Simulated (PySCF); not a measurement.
NMR shielding calculation of CuBr

System: CuBr, SMILES [Cu][Br].
Method: GIAO PBE0/pcSseg-1 NMR shielding, non-relativistic, IEF-PCM cyclohexane (PySCF 2.14.0).

The geometry comes from this level: PBE0-D3(BJ)/def2-SVP. It belongs to a series of runs on one base structure; here: solvent cyclohexane. Figures and captions count atoms from 1; the log counts them from 0 in places.

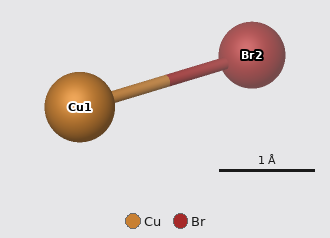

**Figure 1.** The structure as given in the input (ball-and-stick view, seen at a tilt; atoms are numbered from 1 in the order of the input). Sticks mark near contacts.

Results in brief

```tsv
quantity	value
outcome	converged
total energy	−4213.738443 hartree
HOMO	−6.79 eV
LUMO	−1.91 eV
dipole moment	6.26 D
isotropic shielding, Cu	1655.9 ppm
isotropic shielding, Br	3233.7 ppm
hardware	1 CPU thread, shared host
wall time	4.2 s
peak memory	0.46 GiB
```

Notes

Spin–orbit coupling is left out, which matters for the heavy atoms.

The input
```
{"job": {"kind": "nmr", "xc": "PBE0", "basis": "pcSseg-1", "solvent": "cyclohexane", "pop": true}, "charge": 0, "multiplicity": 1}
Cu     1.103120    -0.004279     0.000987
Br    -1.102825     0.008286    -0.014098
```

The first line tells a small driver script what to run in PySCF; the rest is the geometry in Å.

Launched with:
```bash
OMP_NUM_THREADS=1 python <driver script> task.json out
```

The program's output
```
coarse grid: 14776 points
cycle   1  E = -4212.8820293788  dE = -7.622e-01  |g| = 3.193e+00  |ddm| = 1.781e+00
cycle   2  E = -4210.8480523340  dE =  2.034e+00  |g| = 6.115e+00  |ddm| = 3.532e+00
cycle   3  E = -4213.6771921461  dE = -2.829e+00  |g| = 8.215e-01  |ddm| = 2.455e+00
cycle   4  E = -4213.7340621010  dE = -5.687e-02  |g| = 1.741e-01  |ddm| = 4.505e-01
cycle   5  E = -4213.7379373574  dE = -3.875e-03  |g| = 6.595e-02  |ddm| = 2.003e-01
cycle   6  E = -4213.7384248590  dE = -4.875e-04  |g| = 9.309e-03  |ddm| = 4.115e-02
cycle   7  E = -4213.7384541374  dE = -2.928e-05  |g| = 6.122e-03  |ddm| = 1.674e-02
cycle   8  E = -4213.7384616994  dE = -7.562e-06  |g| = 2.421e-03  |ddm| = 8.363e-03
final grid: 26112 points
cycle   9  E = -4213.7384406277  dE =  1.547e-06  |g| = 5.656e-03  |ddm| = 2.576e-03
cycle  10  E = -4213.7384283837  dE =  1.224e-05  |g| = 1.438e-02  |ddm| = 5.784e-03
cycle  11  E = -4213.7384429805  dE = -1.460e-05  |g| = 1.937e-04  |ddm| = 4.003e-03
cycle  12  E = -4213.7384429886  dE = -8.115e-09  |g| = 1.223e-04  |ddm| = 2.158e-04
cycle  13  E = -4213.7384429925  dE = -3.880e-09  |g| = 2.484e-05  |ddm| = 2.104e-04
cycle  14  E = -4213.7384429927  dE = -1.892e-10  |g| = 5.952e-06  |ddm| = 5.289e-05
```

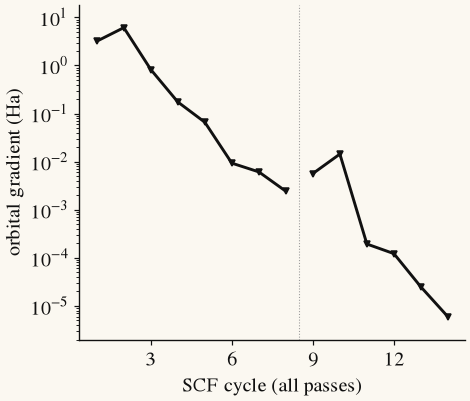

**Figure 2.** Convergence of the self-consistent field: orbital gradient against the SCF cycle. The dotted line marks the change from a coarse to the final integration grid. The first 8 cycles use a coarse grid, the final grid takes over at cycle 9, and the field converges after 14 cycles in all.

```
converged SCF energy = -4213.7384429927

GIAO shielding tensors (ppm)
atom      isotropic    diamagn.    paramagn.     s11        s22        s33       span
  0 Cu    1655.922    2404.360    -748.438   1277.818   1277.823   2412.126   1134.308
  1 Br    3233.722    3122.628     111.093   3132.129   3284.515   3284.521    152.392
```

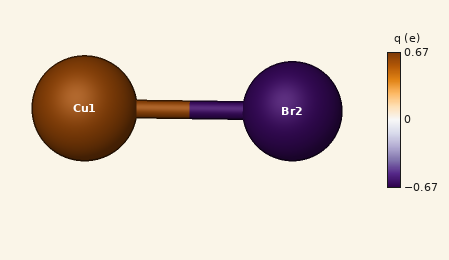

**Figure 3.** IAO charges, as the colour of each atom (ball-and-stick view, seen at a tilt; atoms are numbered from 1 in the order of the input). By element: Cu +0.64 and Br −0.64 e.
